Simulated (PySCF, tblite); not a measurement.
**C₃H₅F₃SeSi: geometry, infrared bands and NMR shifts**

Aim: predict the infrared bands and NMR shifts of C₃H₅F₃SeSi (`FC(F)[Si@@H]1C[Se][C@@H]1F`).

The runs use tblite 0.8.0 and PySCF 2.14.0, with density-fitted response routines of our own; the level of theory stands in each step. All values are computed, except where a source is named. Atoms count from 0, in the outputs and in this text.

## (1) The starting structure

13 atoms, charge 0, multiplicity 1; geometry from: force field or distance geometry start.

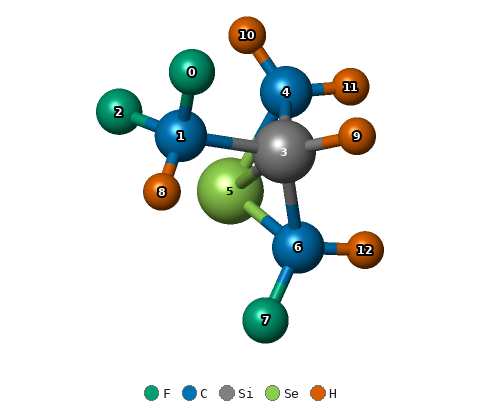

The starting geometry (fluorine teal, carbon blue, silicon grey, selenium green, hydrogen orange), atoms numbered.

## (2) Optimising the geometry with GFN2-xTB

Job settings and geometry (Å):

```
{"job": {"kind": "relax", "xc": "GFN2-xTB", "basis": "xTB"}, "charge": 0, "multiplicity": 1}
F     -2.655900    -0.709700     0.281700
C     -1.584700    -0.539600    -0.584900
F     -1.812300     0.581200    -1.345600
Si    -0.070700    -0.397700     0.469500
C      0.348600     1.411000     0.710200
Se     1.273400     1.272200    -1.012400
C      1.575900    -0.544300    -0.362200
F      1.716700    -1.481300    -1.333900
H     -1.573100    -1.471400    -1.204300
H     -0.120900    -1.185000     1.716800
H     -0.546500     2.047800     0.701600
H      1.060800     1.530900     1.528200
H      2.384300    -0.513500     0.417500
```

Launch:

```console
$ OMP_NUM_THREADS=1 python probes_run.py task.json out
```

One launch serves the whole session: the jobs run in the order shown.

Log:

```text
step      E/eV     max force
  0    -761.87410    2.327
  1    -762.04889    0.980
  2    -762.16826    0.989
  3    -762.27350    0.929
  4    -762.34062    0.621
  5    -762.36410    0.528
  6    -762.38108    0.285
  7    -762.39173    0.286
  8    -762.40183    0.293
  9    -762.41153    0.277
 10    -762.41923    0.256
 11    -762.42446    0.211
 12    -762.42881    0.196
 13    -762.43328    0.227
 14    -762.43845    0.192
 15    -762.44400    0.210
 16    -762.44900    0.169
 17    -762.45376    0.238
 18    -762.45970    0.264
 19    -762.46797    0.362
 20    -762.47722    0.386
 21    -762.48500    0.285
 22    -762.49067    0.181
 23    -762.49429    0.190
 24    -762.49788    0.216
 25    -762.50244    0.215
 26    -762.50715    0.175
 27    -762.51110    0.158
 28    -762.51394    0.190
 29    -762.51693    0.195
 30    -762.52047    0.155
 31    -762.52525    0.171
 32    -762.52721    0.147
 33    -762.53003    0.121
 34    -762.53163    0.109
 35    -762.53352    0.107
 36    -762.53526    0.107
 37    -762.53673    0.103
 38    -762.53768    0.090
 39    -762.53834    0.069
 40    -762.53887    0.051
 41    -762.53934    0.077
 42    -762.53989    0.073
 43    -762.54059    0.081
 44    -762.54140    0.067
 45    -762.54191    0.063
 46    -762.54242    0.065
 47    -762.54305    0.067
 48    -762.54404    0.100
 49    -762.54486    0.110
 50    -762.54577    0.123
 51    -762.54676    0.098
 52    -762.54798    0.089
 53    -762.54899    0.125
 54    -762.55059    0.135
 55    -762.55196    0.089
 56    -762.55238    0.134
 57    -762.55353    0.073
 58    -762.55404    0.065
 59    -762.55561    0.084
 60    -762.55635    0.048
 61    -762.55730    0.054
 62    -762.55779    0.063
 63    -762.55811    0.053
 64    -762.55849    0.037
 65    -762.55875    0.031
 66    -762.55893    0.040
 67    -762.55909    0.042
 68    -762.55930    0.045
 69    -762.55980    0.038
 70    -762.56020    0.037
 71    -762.56055    0.039
 72    -762.56081    0.034
 73    -762.56100    0.030
 74    -762.56114    0.030
 75    -762.56130    0.033
 76    -762.56152    0.048
 77    -762.56177    0.054
 78    -762.56203    0.042
 79    -762.56225    0.038
 80    -762.56241    0.038
 81    -762.56254    0.031
 82    -762.56266    0.026
 83    -762.56282    0.031
 84    -762.56302    0.035
 85    -762.56326    0.038
 86    -762.56352    0.040
 87    -762.56375    0.034
 88    -762.56390    0.027
 89    -762.56398    0.020
 90    -762.56404    0.015
 91    -762.56409    0.015
 92    -762.56412    0.014
 93    -762.56415    0.019
 94    -762.56419    0.019
 95    -762.56431    0.029
 96    -762.56447    0.036
 97    -762.56477    0.041
 98    -762.56509    0.049
 99    -762.56535    0.040
100    -762.56556    0.040
101    -762.56586    0.046
102    -762.56637    0.056
103    -762.56751    0.071
104    -762.56873    0.082
105    -762.56736    0.268
106    -762.52410    1.041
107    -762.57193    0.084
108    -762.57280    0.109
109    -762.57400    0.074
110    -762.57455    0.074
111    -762.57567    0.073
112    -762.57711    0.147
113    -762.57846    0.119
114    -762.58079    0.166
115    -762.58168    0.083
116    -762.58315    0.123
117    -762.58414    0.085
118    -762.58471    0.054
119    -762.58492    0.057
120    -762.58515    0.035
121    -762.58543    0.042
122    -762.58576    0.056
123    -762.58590    0.101
124    -762.58631    0.047
125    -762.58648    0.026
126    -762.58679    0.044
127    -762.58696    0.050
128    -762.58716    0.049
129    -762.58735    0.034
130    -762.58763    0.040
131    -762.58795    0.033
132    -762.58810    0.075
133    -762.58837    0.033
134    -762.58852    0.023
135    -762.58878    0.057
136    -762.58889    0.039
137    -762.58901    0.038
138    -762.58922    0.029
139    -762.58928    0.015
140    -762.58932    0.010
141    -762.58933    0.009
```

Along the way: (not every step is listed)

```tsv
step	energy from step 0 (eV)	largest force (eV/Å)
0	0.0000	2.3266
1	-0.1748	0.9797
2	-0.2942	0.9890
3	-0.3994	0.9294
4	-0.4665	0.6205
5	-0.4900	0.5285
6	-0.5070	0.2852
7	-0.5176	0.2861
8	-0.5277	0.2927
20	-0.6031	0.3856
32	-0.6531	0.1474
44	-0.6673	0.0675
56	-0.6783	0.1342
68	-0.6852	0.0455
80	-0.6883	0.0385
92	-0.6900	0.0142
104	-0.6946	0.0818
116	-0.7091	0.1233
128	-0.7131	0.0495
136	-0.7148	0.0386
137	-0.7149	0.0381
138	-0.7151	0.0293
139	-0.7152	0.0146
140	-0.7152	0.0099
141	-0.7152	0.0093
```

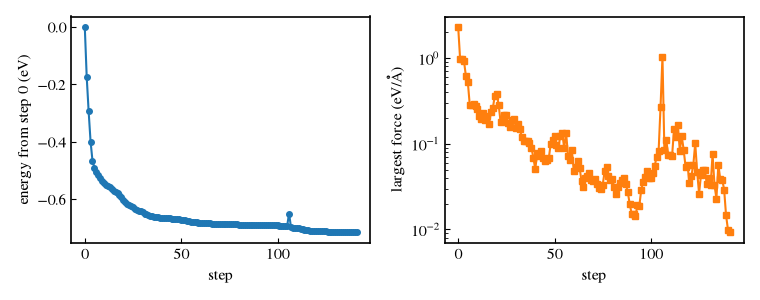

Energy and largest force along the relaxation.

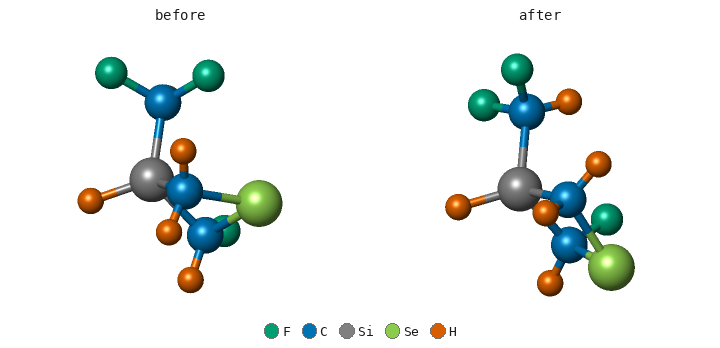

Before and after, at one scale.

Distances of close pairs at the start and the end, largest changes first:

```tsv
bond	before (Å)	after (Å)	change (Å)
Si3–Se5	2.606	2.839	+0.233
C1–Si3	1.850	1.937	+0.087
Si3–C6	1.851	1.934	+0.084
Se5–C6	1.953	1.993	+0.040
Si3–C4	1.872	1.909	+0.036
C4–Se5	1.960	1.996	+0.036
C6–H12	1.124	1.091	-0.033
F0–C1	1.388	1.359	-0.029
```

The next job starts from the end point, and lists it.

## (3) Infrared spectrum with GFN2-xTB

Job settings and geometry (Å):

```
{"job": {"kind": "ir", "xc": "GFN2-xTB", "basis": "xTB"}, "charge": 0, "multiplicity": 1}
F     -2.080845    -1.894741    -0.163381
C     -1.636053    -0.651468    -0.484763
F     -2.664277     0.198708    -0.214224
Si    -0.105802    -0.213845     0.619315
C      0.428428     1.614782     0.502319
Se     2.264443     1.155897    -0.133195
C      1.536622    -0.693130    -0.283342
F      1.359205    -1.049463    -1.595296
H     -1.476240    -0.634173    -1.572100
H     -0.238403    -0.795100     1.952649
H     -0.084522     2.224039    -0.239728
H      0.477121     2.163769     1.438232
H      2.215935    -1.424787     0.155786
```

Log:

```text
mode    cm-1     km/mol
  1      27.2      5.09
  2      31.8      3.09
  3      74.4      3.37
  4     123.6      3.17
  5     198.5      2.35
  6     243.5     11.97
  7     261.6      5.26
  8     291.0     17.86
  9     374.2     24.04
 10     486.8     12.03
 11     506.6     15.78
 12     560.3     34.05
 13     581.7     32.69
 14     592.5    105.55
 15     656.5     27.23
 16     688.3     70.95
 17     710.4     54.35
 18     760.3     85.35
 19     933.4      8.14
 20     975.5     85.99
 21    1002.7    148.48
 22    1039.8     36.89
 23    1067.5     24.45
 24    1074.6     69.58
 25    1221.4     18.20
 26    1239.9     21.43
 27    1257.8      1.46
 28    1405.8      6.94
 29    2305.7    239.92
 30    2890.8     22.01
 31    2949.7     14.35
 32    2984.8      2.31
 33    3013.2      3.75
```

Which atoms move in the most intense modes:

```tsv
cm⁻¹	km/mol	atoms
592	105.5	H9 48 %, C6 13 %, C4 12 %
688	71.0	C6 27 %, Si3 24 %, H11 11 %
710	54.4	C4 28 %, H10 27 %, Si3 18 %, H11 12 %
760	85.3	C4 36 %, Si3 33 %, H11 12 %
976	86.0	H12 47 %, C6 32 %, F7 19 %
1003	148.5	C1 61 %, F2 19 %, F0 16 %
1075	69.6	C1 49 %, F0 19 %, F2 15 %, H8 10 %
2306	239.9	H9 97 %
```

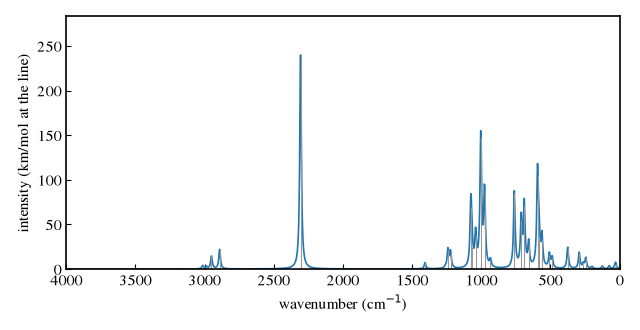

The infrared spectrum from these modes, unscaled. Lines are broadened to a width of 14 cm⁻¹ (Lorentzian).

## (4) NMR shieldings: PBE0/pcSseg-1

Settings changed since step 3:

```diff
@@ -1,2 +1,2 @@
-{"job": {"kind": "ir", "xc": "GFN2-xTB", "basis": "xTB"}, "charge": 0, "multiplicity": 1}
+{"job": {"kind": "nmr", "xc": "PBE0", "basis": "pcSseg-1"}, "charge": 0, "multiplicity": 1}
 F     -2.080845    -1.894741    -0.163381
```

Level: GIAO PBE0/pcSseg-1 NMR shielding, non-relativistic, gas phase.

Log:

```text
coarse grid: 57544 points
cycle   1  E = -3106.6344036605  dE = -1.014e-01  |g| = 1.011e+00  |ddm| = 3.470e+00
cycle   2  E = -3106.5262813146  dE =  1.081e-01  |g| = 1.219e+00  |ddm| = 1.095e+00
cycle   3  E = -3106.7387643550  dE = -2.125e-01  |g| = 1.882e-01  |ddm| = 7.504e-01
cycle   4  E = -3106.7438890912  dE = -5.125e-03  |g| = 4.215e-02  |ddm| = 1.149e-01
cycle   5  E = -3106.7440691850  dE = -1.801e-04  |g| = 1.495e-02  |ddm| = 3.469e-02
cycle   6  E = -3106.7441190178  dE = -4.983e-05  |g| = 2.641e-03  |ddm| = 1.406e-02
cycle   7  E = -3106.7441206147  dE = -1.597e-06  |g| = 5.266e-04  |ddm| = 3.076e-03
final grid: 120296 points
cycle   8  E = -3106.7441476846  dE = -5.343e-09  |g| = 6.071e-04  |ddm| = 1.386e-03
cycle   9  E = -3106.7441475950  dE =  8.959e-08  |g| = 8.734e-04  |ddm| = 1.441e-03
cycle  10  E = -3106.7441477734  dE = -1.784e-07  |g| = 9.670e-05  |ddm| = 8.491e-04
cycle  11  E = -3106.7441477751  dE = -1.720e-09  |g| = 9.461e-06  |ddm| = 8.919e-05
cycle  12  E = -3106.7441477751  dE = -1.182e-11  |g| = 5.367e-06  |ddm| = 1.005e-05
converged SCF energy = -3106.7441477751

GIAO shielding tensors (ppm)
atom      isotropic    diamagn.    paramagn.     s11        s22        s33       span
  0 F      329.146     470.866    -141.720    203.198    325.040    459.200    256.002
  1 C       62.616     246.573    -183.957     44.848     63.572     79.428     34.580
  2 F      330.875     471.611    -140.736    199.108    319.154    474.362    275.254
  3 Si     346.080     877.075    -530.995    287.375    358.170    392.695    105.320
  4 C      175.432     252.224     -76.792    150.534    171.210    204.552     54.018
  5 Se    1309.816    2998.012   -1688.196    712.107   1135.337   2082.005   1369.898
  6 C       82.678     246.793    -164.115     31.588     81.579    134.867    103.280
  7 F      385.313     473.388     -88.075    329.177    350.297    476.465    147.288
  8 H       24.763      28.386      -3.623     23.917     23.937     26.436      2.518
  9 H       26.189      27.269      -1.079     23.519     24.631     30.418      6.899
 10 H       28.608      29.934      -1.326     24.350     26.206     35.268     10.918
 11 H       29.377      29.276       0.101     24.309     27.154     36.670     12.361
 12 H       25.118      28.705      -3.587     19.499     27.749     28.106      8.608
```

It took 57 s on 1 thread of Arm Neoverse N1, shared host; peak memory 0.79 GiB.

The references, computed at this level on geometries of the same kind, shield at (ppm): 1H TMS 31.72, 13C TMS 186.9, 29Si TMS 349.2, 19F CFCl3 170.9, 77Se Me2Se 1758. Their shielding less the atom's gives the shift. The references are single molecules in the gas phase, so shifts against H2O, NH3, PH3, H3PO4 or CFCl3 are not on the usual liquid scales and can be off by tens of ppm.

```tsv
atoms	environment	σ (ppm)	δ (ppm)
C1	sp3 CH bonded to 2 F and Si	62.6	124.3
C6	sp3 CH bonded to F and Se and Si	82.7	104.2
C4	sp3 CH2 bonded to Se and Si	175.4	11.5
H8	hydrogen on an sp3 CH bonded to 2 F and Si	24.76	6.95
H12	hydrogen on an sp3 CH bonded to F and Se and Si	25.12	6.60
H9	hydrogen on a silicon bonded to 3 C, in a 4-membered ring	26.19	5.53
H10	hydrogen on an sp3 CH2 bonded to Se and Si	28.61	3.11
H11	hydrogen on an sp3 CH2 bonded to Se and Si	29.38	2.34
F0	fluorine of a CF2 group	329.1	-158.2
F2	fluorine of a CF2 group	330.9	-159.9
F7	fluorine on an sp3 carbon	385.3	-214.4
Si3	silicon bonded to 3 C, H, in a 4-membered ring	346.1	3.1
Se5	selenium bonded to 2 C, in a 4-membered ring	1310	448
```

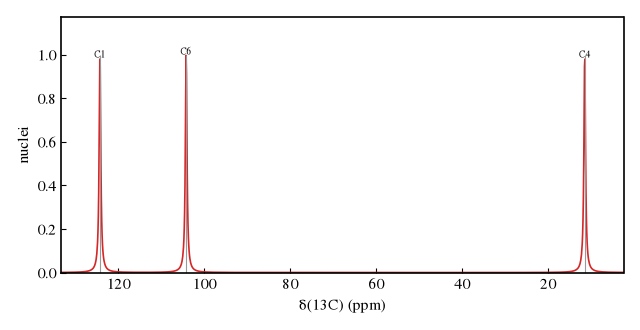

13C lines at the computed shifts, without couplings. Lines are broadened to a width of 0.45 ppm (Lorentzian).

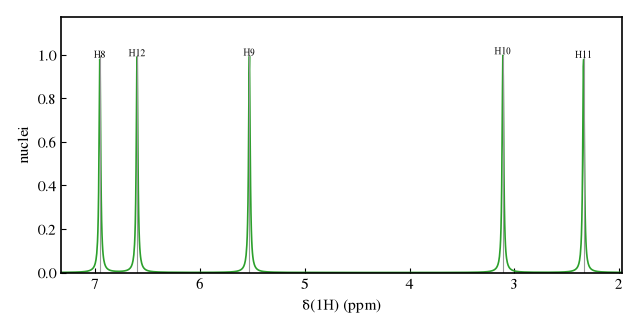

1H lines at the computed shifts, without couplings. Lines are broadened to a width of 0.02 ppm (Lorentzian).

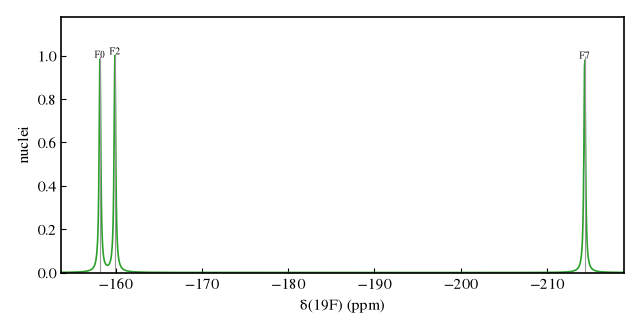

19F lines at the computed shifts, without couplings. Lines are broadened to a width of 0.22 ppm (Lorentzian).

Charges from the same density, by scheme (e):

```tsv
atoms	Mulliken	IAO	Hirshfeld	ESP fit
F0	-0.30	-0.30	-0.11	-0.27
C1	0.25	0.19	0.06	0.56
F2	-0.31	-0.30	-0.11	-0.26
Si3	0.87	0.90	0.36	0.12
C4	-0.57	-0.66	-0.18	-0.37
Se5	-0.10	0.14	0.04	-0.06
C6	-0.14	-0.20	-0.05	-0.08
F7	-0.31	-0.31	-0.12	-0.16
```

Mulliken charges:

F0 -0.30; C1 0.25; F2 -0.31; Si3 0.87; C4 -0.57; Se5 -0.10; C6 -0.14; F7 -0.31; H8 0.13; H9 -0.04; H10 0.18; H11 0.18; H12 0.15

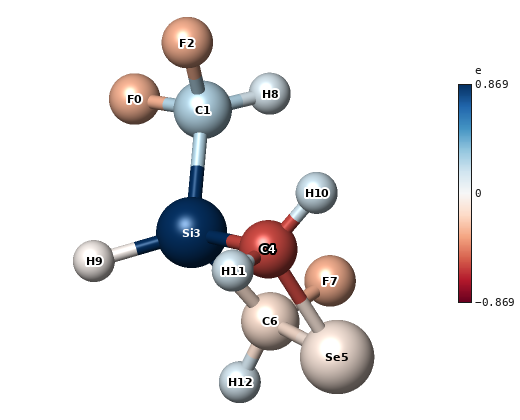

Mulliken charges, as colours on the atoms.

Mayer bond orders: F0–C1 0.91, C1–F2 0.91, C1–Si3 0.86, Si3–C4 0.87, C4–Se5 1.02, Se5–C6 1.05, C6–F7 0.85, C6–Si3 0.79.

Ring of atoms Si3, C4, Se5, C6: NICS(0) -2.4, NICS(1) -0.5, NICS(1)zz 7.8 ppm (means of both faces; NICS(1) differs between them: -2.1 and 1.1).

## (5) Outcome

| quantity | value |
| --- | --- |
| strongest single infrared mode (GFN2-xTB) | 2306 cm⁻¹, 240 km/mol |
| zero-point energy (GFN2-xTB) | 46.5 kcal/mol |
| 13C shifts against TMS (PBE0/pcSseg-1) | 124.3, 104.2, 11.5 ppm |
| 1H shifts against TMS (PBE0/pcSseg-1) | 6.95, 6.60, 5.53, 3.11, 2.34 ppm |
| 19F shifts against CFCl3 (PBE0/pcSseg-1) | -158.2, -159.9, -214.4 ppm |
| 29Si shifts against TMS (PBE0/pcSseg-1) | 3.1 ppm |
| 77Se shifts against Me2Se (PBE0/pcSseg-1) | 448 ppm |

In words: The optimisation took 141 steps and gained 0.715 eV; among the close pairs (by a distance rule), Si3–Se5 changed most, from 2.606 to 2.839 Å. No mode is imaginary among the 33: a minimum at this level. The strongest single mode, at 2306 cm⁻¹, moves mainly H9. GFN2-xTB is a fitted tight-binding method: band positions and strengths are rough. Its intensities can rank the bands wrongly. H8 (hydrogen on an sp3 CH bonded to 2 F and Si) lies farthest downfield among hydrogen, at 6.95 ppm; its carbon carries F, hence the downfield position. At PBE0/pcSseg-1: The largest span, 1370 ppm, is at Se5, where the paramagnetic term is -1688 ppm. Spin-orbit coupling is left out, which matters for shieldings and couplings at and beside the heavy atoms.
